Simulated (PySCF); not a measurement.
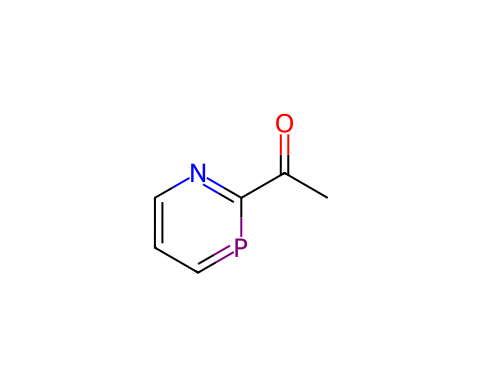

The geometry was computed by an optimisation with GFN2-xTB. No frequency run is at hand to confirm it as a minimum. Properties computed with ωB97X-D/def2-SVPD, gas phase (PySCF 2.14.0). Excitations: vertical, linear response.

Computed properties:

The species is C₆H₆NOP (`CC(=O)c1ncccp1`).
- dipole moment: 3.91 D
- HOMO energy (Kohn–Sham orbital): −8.88 eV
- LUMO energy (Kohn–Sham orbital): −0.85 eV
- HOMO–LUMO gap: 8.03 eV
- mean static polarisability: 102.3 bohr³
- lowest vertical singlet excitation: 3.16 eV
- its oscillator strength: 0.001
- brightest of the 8 lowest singlets: 4.50 eV
- its oscillator strength: 0.10

The geometry is semi-empirical. Around P such bond lengths and angles can be off by a tenth of an ångström or more and by several degrees, and values that hang on the shape move with them.

Timing: the TDDFT wB97X-D/def2-SVPD run behind this (15 atoms in its input) took 2.6 min on one thread (processor not recorded).
